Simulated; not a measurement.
GaH6N3···H2O

Input file:

```
crystal:
  periodic: [false, false, false]
  atoms:
    - { symbol: Ga, position_ang: [0.0, 0.0, 0.0] }
    - { symbol: "N", position_ang: [0.0, 0.0, 2.28] }
    - { symbol: H, position_ang: [-0.877, -0.2713, 2.81] }
    - { symbol: H, position_ang: [0.877, 0.2713, 2.81] }
    - { symbol: "N", position_ang: [1.6714, 0.0, -0.965] }
    - { symbol: H, position_ang: [2.138, -0.9179, -1.2168] }
    - { symbol: H, position_ang: [2.1227, 0.9179, -1.2432] }
    - { symbol: "N", position_ang: [-1.6714, 0.0, -0.965] }
    - { symbol: H, position_ang: [-2.3403, -0.8164, -0.8664] }
    - { symbol: H, position_ang: [-1.9204, 0.8164, -1.5936] }
    - { symbol: O, position_ang: [-0.6081, 1.8879, 0.659] }
    - { symbol: H, position_ang: [-1.5382, 2.0813, 0.316] }
    - { symbol: H, position_ang: [-0.3905, 1.2125, 1.8185] }
basis:
  gaussian: { orbitals: def2-SVP }
hamiltonian:
  xc: b3lyp
  dispersion: d4
relax:
  f_tol: 0.15
  max_steps: 25
  restrain:
    - { distance: [0, 10], at: 2.99, k: 30.0 }
    - { distance: [12, 1], at: 2.26, k: 30.0 }
    - { distance: [0, 1], at: 1.93, k: 30.0 }
    - { distance: [12, 10], at: 1.01, k: 30.0 }
output:
  orbitals: {}
```

Command:

```sh
dft run input.yaml --threads 4 --pin off --max-ram 5120MiB --backend cpu --events-out ev --progress --plain --runs-dir out
```

The fields are those of the run's last geometry, not of the input's.

Not at a stationary point (largest force 1.0 eV/Å).

Theory: RKS B3LYP-D4/def2-SVP.

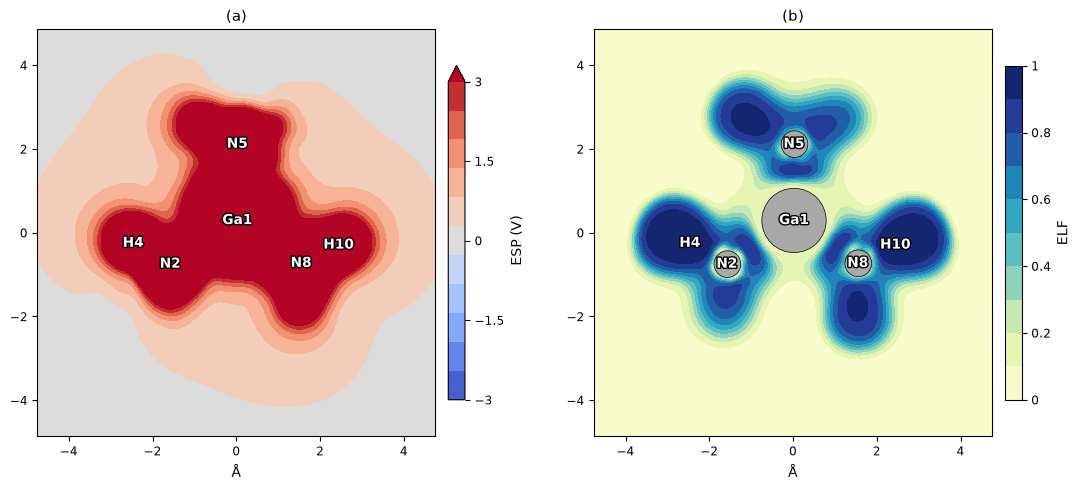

Figure 1. (a) electrostatic potential; (b) ELF on the plane of atoms N2, Ga1 and N8. Grey discs cover the atomic cores in the ELF map.

Q: Read the bonding off the picture.

A:
- The section cuts through Ga, N and H sites.
- Ga–N (1.83 Å): the ELF peaks at about 0.85 in the valence shell of N, 0.6 Å from its nucleus, and is about 0.35 at the midpoint.
- Ga–N (1.90 Å): the ELF peaks at about 0.85 in the valence shell of N, 0.7 Å from its nucleus, and is about 0.30 at the midpoint.
- N–H (1.02 Å): the ELF climbs to about 1 towards the hydrogen, as it does in any bond to H (an ordinary covalent bond to hydrogen).
- The potential has no marked negative region in this plane.

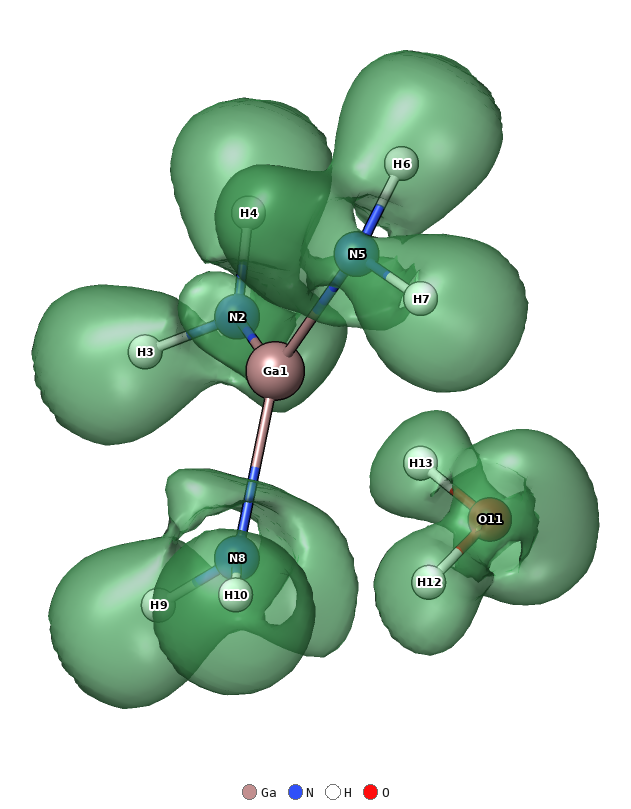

Figure 2. Isosurface of the ELF at 0.8 (green), seen at an oblique angle. Only the valence region is drawn (cores and ρ < 0.01 e/Å³ removed).

Q: Identify the bonds, lone pairs and shells in this picture.

A: At this value the surface marks out three joined regions spread over several atoms (H, N), in which their bonds and any lone pairs are merged and one joined region spread over several atoms (H, O), in which their bonds and any lone pairs are merged.


Ga1···H13 (2.71 Å): the ELF dips to about 0.05 between them.

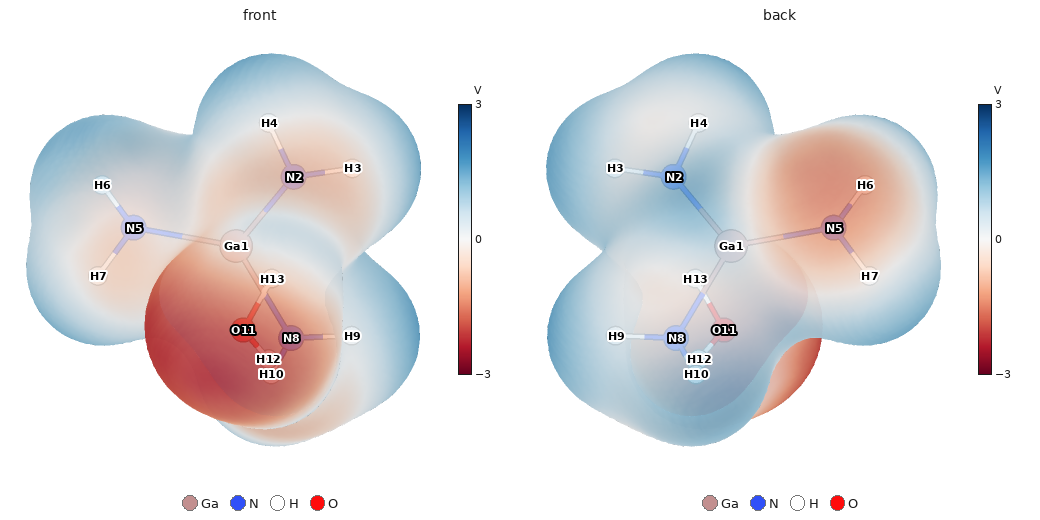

Figure 3. The electrostatic potential painted on the density surface at 0.002 e/bohr³, seen from the front and from behind; the colour scale runs from red (negative) to blue (positive).

Q: Describe the electrostatic potential map.

A: The most negative region (about −2.3 V) lies over O11, the most positive (about +1.5 V) over H3 and H9. O11 is a likely acceptor of a hydrogen bond.

Time and hardware: a run of the B3LYP-D4/def2-SVP relaxation behind this (13 atoms in its input) needed 50 s of wall time on 4 threads of Arm Neoverse V1, with a peak memory of 0.34 GiB. The host was shared with other jobs. The program was a development build.
